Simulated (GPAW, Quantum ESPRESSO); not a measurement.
# Cl K ELNES/XANES of LiCl (Fm-3m) from DFT, part 4 of 5

Do two independent programs agree on the Cl K edge of LiCl (Fm-3m)? The same cell and functional are run with XSpectra and with GPAW.

Quantum ESPRESSO 7.5 and GPAW 26.7.0; core-hole supercells, plane-wave PAW PBE.

So far. Step 12 (The field without a hole (GPAW)): The mesh shows a gap of 6.32 eV, so the hole is first treated in a charged cell, without the excited electron. Step 13 (Spectrum without a core hole, Cl atom 1 (GPAW)): Main maxima below 24 eV (height): 4.7 eV (3.34), 8.0 eV (1.02), 16.0 eV (0.97) and 22.9 eV (0.99). 

The database entry behind the starting cell differs from later determinations by our own check (0.1 to 0.3 % short, probably kX units), so it need not match the best structure at ambient conditions.

### Step 15. Spectrum with FCH, Cl atom 1 (GPAW)

Level of this step: X-ray absorption from dipole matrix elements to empty bands, plane-wave PAW PBE (GPAW).

The holes are 6.3 Å apart. The excited electron is left out and a uniform background balances the charge. After the field has converged, empty bands are computed with the density fixed and the dipole matrix elements are summed.

Input file xas.py:

```python
import numpy as np
from ase import Atoms
from ase.parallel import parprint, paropen
from gpaw import GPAW, PW, FermiDirac, Mixer, MixerDif, setup_paths
from gpaw.test import gen
setup_paths.insert(0, '.')
gen('Cl', name='fch1s', xcname='PBE', corehole=(1, 0, 1), write_xml=True)
from gpaw.mpi import world
world.barrier()

atoms = Atoms('Cl6Li6',
    cell=[[2.56477, 5.12954, 2.56477],
     [5.12954, -2.56477, -2.56477],
     [-2.56477, 5.12954, -2.56477]],
    scaled_positions=[[0.75, 0, 0.75],
     [0.25, 0.33333333, 0.91666667],
     [0.75, 0.66666667, 0.08333333],
     [0.75, 0.33333333, 0.41666667],
     [0.25, 0.66666667, 0.58333333],
     [0.25, 0, 0.25],
     [0, 0, 0],
     [0.5, 0.33333333, 0.16666667],
     [0, 0.66666667, 0.33333333],
     [0, 0.33333333, 0.66666667],
     [0.5, 0.66666667, 0.83333333],
     [0.5, 0, 0.5]],
    pbc=True)
atoms.calc = calc = GPAW(legacy_gpaw=True, mode=PW(500, force_complex_dtype=True), xc='PBE', setups={0: 'fch1s'},
    kpts={'size': (3, 3, 3), 'gamma': True}, occupations=FermiDirac(0.02),
    charge=0, mixer=Mixer(0.1, 5, 50), maxiter=150,
    convergence={'density': 0.0001, 'eigenstates': 1e-6}, txt='scf.txt')
energy = atoms.get_potential_energy() + calc.get_reference_energy()
ef = calc.get_fermi_level()
out = dict(energy=energy, fermi=ef, forces=atoms.get_forces().tolist())
parprint(f'all-electron energy {energy:.4f} eV, Fermi level {ef:.4f} eV')
ev = np.array([[calc.get_eigenvalues(k, s) for k in range(len(calc.get_ibz_k_points()))] for s in range(calc.get_number_of_spins())])
out['homo'], out['lumo'], out['counts'] = ev[ev < ef].max(), ev[ev > ef].min(), sorted(set((ev < ef).sum((0, 2)).tolist()))
out['filled'] = (ev[:, 0] < ef).sum(1).tolist()

from ase.units import Ha
from gpaw.xas import dipole_matrix_elements
nb = int(calc.get_number_of_electrons() / 2) + 123
top, nb = nb, nb + 8 + nb // 12
nscf = calc.fixed_density(kpts={'size': (4, 4, 4), 'gamma': True}, nbands=nb,
    convergence={'bands': top, 'eigenstates': 5e-3}, maxiter=60, txt='nscf.txt')
cell = atoms.cell.array
ops = [cell.T @ U.T @ np.linalg.inv(cell.T) for U in nscf.wfs.kd.symmetry.op_scc]
filled = [24]  # bands filled in the ground state, by spin
E = np.arange(-6, 34, 0.1)
fwhm = np.interp(E, [4, 25], [0.9, 3.5])
Y, X, zero, highest = 0, 0, 1e9, 1e9
for spin in range(nscf.get_number_of_spins()):
    wfs = nscf.wfs
    mine = wfs.bd.get_slice()  # this rank's bands
    A = dipole_matrix_elements(wfs.setups[0])
    eps = np.zeros((wfs.kd.nibzkpts, nb))
    d = np.zeros((3, A.shape[1], wfs.kd.nibzkpts, nb), complex)
    for kpt in wfs.kpt_u:
        if kpt.s == spin and 0 in kpt.P_ani:
            eps[kpt.k, mine] = kpt.eps_n * Ha
            d[:, :, kpt.k, mine] = (kpt.weight * wfs.nspins / 2) ** 0.5 * np.inner(A, kpt.P_ani[0])
    world.sum(eps)
    world.sum(d)
    T = np.einsum('amkn,bmkn->abkn', d, d.conj()).real
    T = sum(np.einsum('ai,ijkn,bj->abkn', R, T, R) for R in ops) / len(ops)
    empty = np.ones_like(eps, bool) & (np.arange(nb) >= filled[spin])
    zero, highest = min(zero, eps[empty].min()), min(highest, eps[:, top - 1].min())
    lines = [(eps, T, empty)] if spin == 0 else lines + [(eps, T, empty)]
for eps, T, empty in lines:
    f = np.einsum('aakn->akn', T).reshape(3, -1)
    x = eps.ravel() - zero
    w = np.interp(x, E, fwhm) / 2.35482
    g = np.exp(-0.5 * ((E[:, None] - x) / w) ** 2) / (w * (2 * np.pi) ** 0.5)
    Y = Y + (f * empty.ravel()) @ g.T
    X = X + (f * ~empty.ravel()) @ g.T
out.update(E=E.round(2).tolist(), xas=Y.tolist(), xes=X.tolist(), zero=zero, valid=highest - zero, nk=len(eps), nb=nb)
for i in range(0, len(E), 10):
    parprint(f'{E[i]:7.2f}', *(f'{v:10.3e}' for v in Y[:, i]))
import json
with paropen('out.json', 'w') as f:
    json.dump(out, f)
```

Started as:

```console
$ OMP_NUM_THREADS=1 mpirun -n 4 gpaw python xas.py
```

Numbers of over 12 decimals in the logs are rounded to 6 here.

Log:

```text
Input parameters:
  convergence: {density: 0.0001,
                eigenstates: 1e-06}
  kpts: {gamma: True,
         size: (3, 3, 3)}
  maxiter: 150
  mixer: {backend: pulay,
          beta: 0.1,
          method: separate,
          nmaxold: 5,
          weight: 50}
  mode: {ecut: 500.0,
         force_complex_dtype: True,
         name: pw}
  occupations: {fixmagmom: False,
                name: fermi-dirac,
                width: 0.02}
  setups: {0: fch1s}
  xc: PBE

Initialize ...

[... PAW data sets ...]

Reference energy: -73700.590962  # eV

Spin-paired calculation

[... convergence settings ...]
Symmetries present (total): 2
  [... symmetry matrices ...]

27 k-points: 3 x 3 x 3 Monkhorst-Pack grid
10 k-points in the irreducible part of the Brillouin zone
       k-points in crystal coordinates                weights
   0:     0.00000000    0.00000000    0.00000000          1/27
   1:     0.00000000    0.33333333   -0.33333333          4/27
   2:     0.00000000    0.33333333    0.00000000          2/27
   3:     0.00000000    0.33333333    0.33333333          2/27
   4:     0.33333333   -0.33333333   -0.33333333          2/27
   5:     0.33333333    0.00000000    0.00000000          2/27
   6:     0.33333333    0.00000000    0.33333333          4/27
   7:     0.33333333    0.33333333   -0.33333333          4/27
   8:     0.33333333    0.33333333    0.00000000          4/27
   9:     0.33333333    0.33333333    0.33333333          2/27

Wave functions: Plane wave expansion
  Cutoff energy: 500.000 eV
  Number of coefficients (min, max): 5133, 5161
  Pulay-stress correction: 0.000000 eV/Ang^3 (de/decut=0.000000)
  Using FFTW library
  Wavefunction extrapolation:
    Improved wavefunction reuse through dual PAW basis

Occupation numbers: Fermi-Dirac:
  width: 0.0200  # eV

Eigensolver
   Davidson(niter=2)

Densities:
  Coarse grid: 35*35*35 grid
  Fine grid: 70*70*70 grid
  Total Charge: 1.000000

Density mixing:
  Method: separate
  Backend: pulay
  Linear mixing parameter: 0.1
  old densities: 5
  Width of damping distribution: 1.1
  Damping of long wavelength oscillations: 50

[... Hamiltonian set-up ...]
Number of atoms: 12
Number of atomic orbitals: 48
Number of bands in calculation: 33
Number of valence electrons: 48
Bands to converge: occupied

... initialized

Initializing position-dependent things.

Density initialized from atomic densities
Creating initial wave functions:
  33 bands from LCAO basis set

            Cl
          Li    Cl

         Cl    Li    Cl
       Li Cl    Li

         Li    Cl
             Li

Atomic positions and initial magnetic moments

Positions:
   0 Cl     0.000000    7.694310    0.000000    ( 0.0000,  0.0000,  0.0000)
   1 Cl    -0.000000    5.129540   -2.564770    ( 0.0000,  0.0000,  0.0000)
   2 Cl     5.129540    2.564770   -0.000000    ( 0.0000,  0.0000,  0.0000)
   3 Cl     2.564770    5.129540    0.000000    ( 0.0000,  0.0000,  0.0000)
   4 Cl     2.564770    2.564770   -2.564770    ( 0.0000,  0.0000,  0.0000)
   5 Cl     0.000000    2.564770    0.000000    ( 0.0000,  0.0000,  0.0000)
   6 Li     0.000000    0.000000    0.000000    ( 0.0000,  0.0000,  0.0000)
   7 Li     2.564770    2.564770    0.000000    ( 0.0000,  0.0000,  0.0000)
   8 Li     2.564770   -0.000000   -2.564770    ( 0.0000,  0.0000,  0.0000)
   9 Li    -0.000000    2.564770   -2.564770    ( 0.0000,  0.0000,  0.0000)
  10 Li     2.564770    5.129540   -2.564770    ( 0.0000,  0.0000,  0.0000)
  11 Li     0.000000    5.129540    0.000000    ( 0.0000,  0.0000,  0.0000)

Unit cell:
           periodic     x           y           z      points  spacing
  1. axis:    yes    2.564770    5.129540    2.564770    35     0.1692
  2. axis:    yes    5.129540   -2.564770   -2.564770    35     0.1554
  3. axis:    yes   -2.564770    5.129540   -2.564770    35     0.1486

  Lengths:   6.282378   6.282378   6.282378
  Angles:  120.000000  70.528779  99.594068

Effective grid spacing dv^(1/3) = 0.1678

iter:   1   -58.656144
iter:   2   -58.577328   -2.07  -1.28
iter:   3   -58.432142   -2.06  -1.33
iter:   4   -58.430578   -3.73  -1.64
iter:   5   -58.467579   -2.88  -1.67
iter:   6   -58.463451   -4.13  -2.33
iter:   7   -58.464055c  -5.00  -2.59
iter:   8   -58.462702c  -4.00  -2.56
iter:   9   -58.462658c  -5.84  -3.11
iter:  10   -58.462693c  -5.20  -3.23
iter:  11   -58.462670c  -6.22c -3.58
iter:  12   -58.462671c  -6.62c -3.89
iter:  13   -58.462673c  -7.53c -3.96
iter:  14   -58.462673c  -8.49c -4.16c

Converged after 14 iterations.

Dipole moment: (0.096349, 1.402420, 0.096349) |e|*Ang

Energy contributions relative to reference atoms: (reference = -73700.590962)

Kinetic:        +37.975172
Potential:      -55.410694
External:        +0.000000
XC:             -41.123639
Entropy (-ST):   -0.000000
Local:           +0.096487
SIC:             +0.000000
--------------------------
Free energy:    -58.462673
Extrapolated:   -58.462673

Showing only first 2 kpts
 Kpt  Band  Eigenvalues  Occupancy
  0    22      1.17044    2.00000
  0    23      1.18056    2.00000
  0    24      6.57816    0.00000
  0    25      7.74446    0.00000

  1    22      0.83710    2.00000
  1    23      1.00612    2.00000
  1    24      7.54381    0.00000
[...]
Fermi level: 3.67533

Gap: 5.398 eV
Transition (v -> c):
  (s=0, k=0, n=23, [0.00, 0.00, 0.00]) -> (s=0, k=0, n=24, [0.00, 0.00, 0.00])
No difference between direct/indirect transitions

Forces in eV/Ang:
  0 Cl    0.00000    0.00000    0.00000
  1 Cl   -0.17926   -0.00000    0.17926
  2 Cl   -0.00806   -0.00000    0.00806
  3 Cl    0.00806   -0.00000   -0.00806
  4 Cl    0.17926   -0.00000   -0.17926
  5 Cl   -0.00000    0.00000   -0.00000
  6 Li    0.07489    0.85204    0.07489
  7 Li   -0.08251   -0.08324   -0.86063
  8 Li    0.08251    0.08324    0.86063
  9 Li    0.86063    0.08324    0.08251
 10 Li   -0.86063   -0.08324   -0.08251
 11 Li   -0.07489   -0.85204   -0.07489
Scalar-relativistic atomic PBE calculation for Cl (Chlorine, Z=17)
Core hole in 1s state (1s occupation: 1.0)
450 radial gridpoints.
|------------------------------------------------|
|------------------------------------------------|
[... the atom generator's iteration count ...]

Energy contributions:
-------------------------
Kinetic:     +357.990990
XC:           -23.234180
Potential:   -691.560283
-------------------------
Total:       -356.803474

state      eigenvalue         ekin         rmax
-----------------------------------------------
1s^1.0 :  -108.096701   142.613833        0.059
2s^2.0 :   -11.017082    23.974386        0.348
2p^6.0 :    -8.975534    23.672538        0.282
3s^2.0 :    -1.307025     4.191830        1.187
3p^5.0 :    -0.817795     3.401900        1.261
-----------------------------------------------
(units: Bohr and Hartree)

Generating PAW setup
Kinetic energy of the core from tauc = 333.606275
Cutoffs:
rc(s)=1.500
rc(p)=1.500
rc(d)=1.500
rc(vbar)=1.350
rc(comp)=1.500
rc(nct)=1.500

Kinetic energy of the core states: 332.597831
Charge: 1.0
Core electrons: 9.0
Valence electrons: 7.0
Pseudo-core charge: 0.088874
Shape function alpha=4.444
Pseudo-electron charge 7.510914
state    eigenvalue         norm
--------------------------------
3s(2) :    -1.307025     1.200410
*s    :    -0.307025
3p(5) :    -0.817795     1.004244
*p    :     0.182205
*d    :     0.000000
--------------------------------

Diagonalizing with gridspacing h=0.050

state   all-electron     PAW
-------------------------------
3s:      -1.307025    -1.307931
3p:      -0.817795    -0.818895
*d:                   -0.148805
*f:                   -0.015230
-------------------------------
all-electron energy -73759.0536 eV, Fermi level 3.6753 eV
[...]
31.00  2.195e-06  2.214e-06  2.195e-06
  32.00  2.168e-06  2.189e-06  2.168e-06
  33.00  2.142e-06  2.152e-06  2.142e-06
```

The Cl K spectrum, Cl atom 1, full core hole (charged cell) (energy from the lowest empty level; intensity scaled to a mean of 1 over the first 20 eV):

| E (eV) | intensity |
| --- | --- |
| -2.0 | 0.00 |
| -0.5 | 0.00 |
| 1.0 | 0.23 |
| 2.5 | 1.48 |
| 4.0 | 3.44 |
| 5.5 | 1.54 |
| 7.0 | 0.49 |
| 8.5 | 0.60 |
| 10.0 | 0.38 |
| 11.5 | 0.42 |
| 13.0 | 0.72 |
| 14.5 | 0.98 |
| 16.0 | 1.18 |
| 17.5 | 0.96 |
| 19.0 | 0.81 |
| 20.5 | 0.89 |
| 22.0 | 1.07 |
| 23.5 | 1.12 |
| 25.0 | 0.97 |
| 26.5 | 0.99 |
| 28.0 | 1.14 |

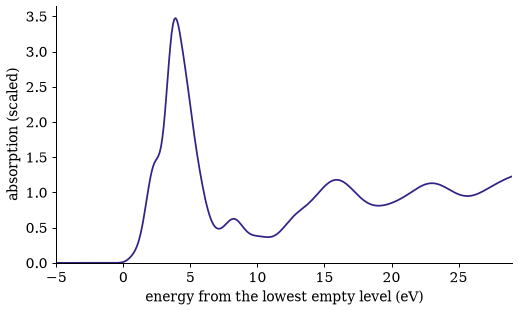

The Cl K edge, Cl atom 1, full core hole (charged cell): main maxima at 3.9, 15.9 and 23.0 eV.

Main maxima below 24 eV (height): 3.9 eV (3.48), 8.2 eV (0.63), 15.9 eV (1.18) and 23.0 eV (1.13). 

The hole costs E(hole) − E(ground) = 2831.41 eV, and the lowest empty level of the hole cell on the spectrum's mesh lies at 6.58 eV, which puts the zero at 2837.98 eV. With the free-atom term of -17.92 eV for this edge, the photon energy is 2820.06 eV.

### Step 16. Excitation energy, Cl atom 1 (GPAW)

With the excited electron kept in the cell the system stays neutral, and the energy difference is an excitation energy by itself. In a small cell that electron takes up a good share of the lowest empty band, or all of one, which shifts the value from the true onset.

Changed against the first core-hole run: core hole to XCH, with the smearing that suits a partly filled band.

Input file scf.py:

```python
import numpy as np
from ase import Atoms
from ase.parallel import parprint, paropen
from gpaw import GPAW, PW, FermiDirac, Mixer, MixerDif, setup_paths
from gpaw.test import gen
setup_paths.insert(0, '.')
gen('Cl', name='fch1s', xcname='PBE', corehole=(1, 0, 1), write_xml=True)
from gpaw.mpi import world
world.barrier()

atoms = Atoms('Cl6Li6',
    cell=[[2.56477, 5.12954, 2.56477],
     [5.12954, -2.56477, -2.56477],
     [-2.56477, 5.12954, -2.56477]],
    scaled_positions=[[0.75, 0, 0.75],
     [0.25, 0.33333333, 0.91666667],
     [0.75, 0.66666667, 0.08333333],
     [0.75, 0.33333333, 0.41666667],
     [0.25, 0.66666667, 0.58333333],
     [0.25, 0, 0.25],
     [0, 0, 0],
     [0.5, 0.33333333, 0.16666667],
     [0, 0.66666667, 0.33333333],
     [0, 0.33333333, 0.66666667],
     [0.5, 0.66666667, 0.83333333],
     [0.5, 0, 0.5]],
    pbc=True)
atoms.calc = calc = GPAW(legacy_gpaw=True, mode=PW(500, force_complex_dtype=True), xc='PBE', setups={0: 'fch1s'},
    kpts={'size': (3, 3, 3), 'gamma': True}, occupations=FermiDirac(0.04),
    charge=-1, mixer=Mixer(0.1, 5, 50), maxiter=150,
    convergence={'density': 0.0001, 'eigenstates': 1e-6}, txt='scf.txt')
energy = atoms.get_potential_energy() + calc.get_reference_energy()
ef = calc.get_fermi_level()
out = dict(energy=energy, fermi=ef, forces=atoms.get_forces().tolist())
parprint(f'all-electron energy {energy:.4f} eV, Fermi level {ef:.4f} eV')
ev = np.array([[calc.get_eigenvalues(k, s) for k in range(len(calc.get_ibz_k_points()))] for s in range(calc.get_number_of_spins())])
out['homo'], out['lumo'], out['counts'] = ev[ev < ef].max(), ev[ev > ef].min(), sorted(set((ev < ef).sum((0, 2)).tolist()))
out['filled'] = (ev[:, 0] < ef).sum(1).tolist()
import json
with paropen('out.json', 'w') as f:
    json.dump(out, f)
```

Started as:

```console
$ OMP_NUM_THREADS=1 mpirun -n 4 gpaw python scf.py
```

Log:

```text
Input parameters:
  charge: -1
  convergence: {density: 0.0001,
                eigenstates: 1e-06}
  kpts: {gamma: True,
         size: (3, 3, 3)}
  maxiter: 150
  mixer: {backend: pulay,
          beta: 0.1,
          method: separate,
          nmaxold: 5,
          weight: 50}
  mode: {ecut: 500.0,
         force_complex_dtype: True,
         name: pw}
  occupations: {fixmagmom: False,
[...]
--------------------------------
3s(2) :    -1.307025     1.200410
*s    :    -0.307025
3p(5) :    -0.817795     1.004244
*p    :     0.182205
*d    :     0.000000
--------------------------------

Diagonalizing with gridspacing h=0.050

state   all-electron     PAW
-------------------------------
3s:      -1.307025    -1.307931
3p:      -0.817795    -0.818895
*d:                   -0.148805
*f:                   -0.015230
-------------------------------
all-electron energy -73751.7764 eV, Fermi level 7.4417 eV
[key lines of the parts left out:]
Converged after 16 iterations.
Dipole moment: (-0.015906, 0.850705, -0.015906) |e|*Ang
Free energy:    -51.196325
Fermi level: 7.44173
```

The total-energy difference is 2838.68 eV. With the free-atom term of -17.92 eV for this edge, the photon energy is 2820.76 eV.

(Continued in part 5 of 5.)

[Banner, clock and machine lines of the logs are left out without a mark of their own.]

[Logs are printed without paths, hosts, clocks, repeated set-up lines and the standing remarks that a program may print on its own settings, such as how far it seeks lower states.]

[Hosts, paths, dates, database ids (printed as entryN), source tags and the programs' standing remarks are cut or masked in the printed files.]

[Lists of maxima count a maximum above −3 eV only where it reaches 4 % of the highest in the window and stands out from its surroundings by 2 % of it (1.5 % where it reaches 55 %); shoulders and weaker maxima are passed over, and of the rest the first, up to two pre-edge ones and the few strongest are named.]
